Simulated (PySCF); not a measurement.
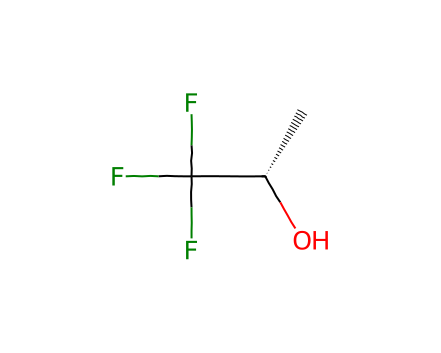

Structural formula above. The computed structure is the end point of a GFN2-xTB optimisation. No frequency run is at hand to confirm it as a minimum.

Describe the 3D structure.

It has 12 atoms: 3 carbon, 5 hydrogen, 3 fluorine and 1 oxygen (C3H5F3O). As SMILES it reads `C[C@H](O)C(F)(F)F`. It has no ring. Among its groups: alcohol, C–F bond. The point group is C1. Coordination: 3 C tetrahedral; 1 O bent.

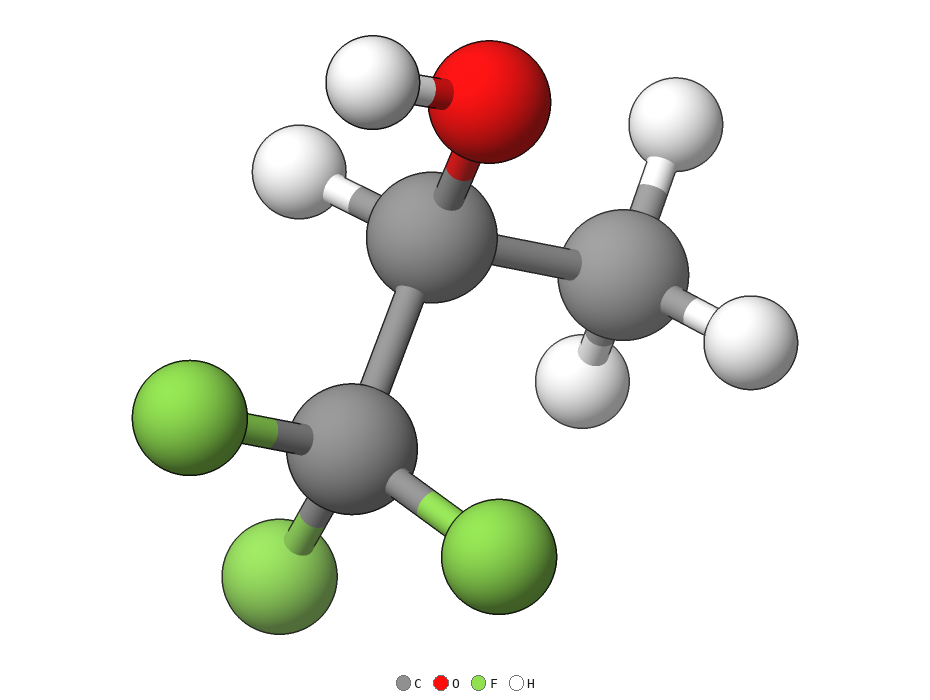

The TDDFT CAM-B3LYP/def2-SVPD run behind this (12 atoms in its input) took 32 s of wall time on one thread (processor not recorded).
